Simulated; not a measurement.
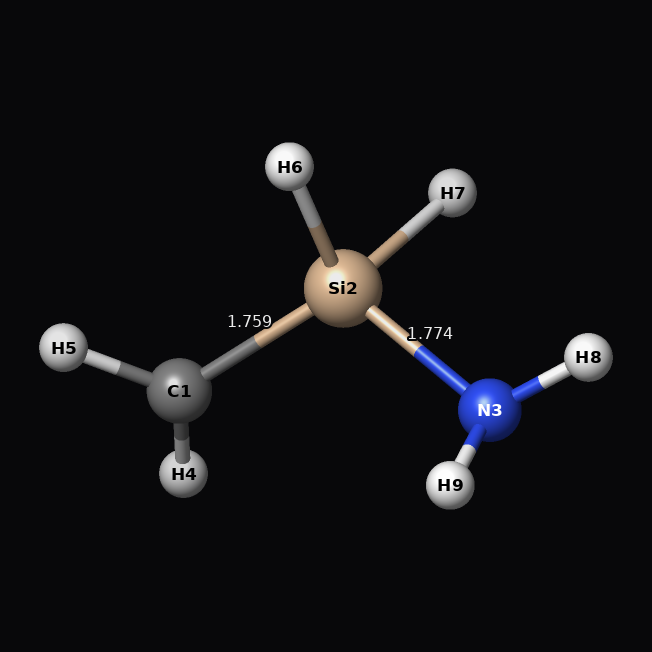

Bond lengths are marked in Å; every bond is drawn as one stick. The species has charge −1 and is a spin singlet. The computed structure is the end point of a PBE0-D4/def2-TZVPD optimisation. No frequency run is at hand to confirm it as a minimum.

Question: Which of the marked bonds are single, double, triple or aromatic?

Answer: C1–Si2 single; Si2–N3 single. This is one Lewis structure.

Question: Give the structure as SMILES.

Answer: [CH2-][SiH2]N

Timing: the PBE0-D4/def2-TZVPD relaxation behind this (9 atoms in its input) took 60 s (wall time) on 2 threads of AMD EPYC 7R13. The host was shared, so the time is rough. The program was a development build.
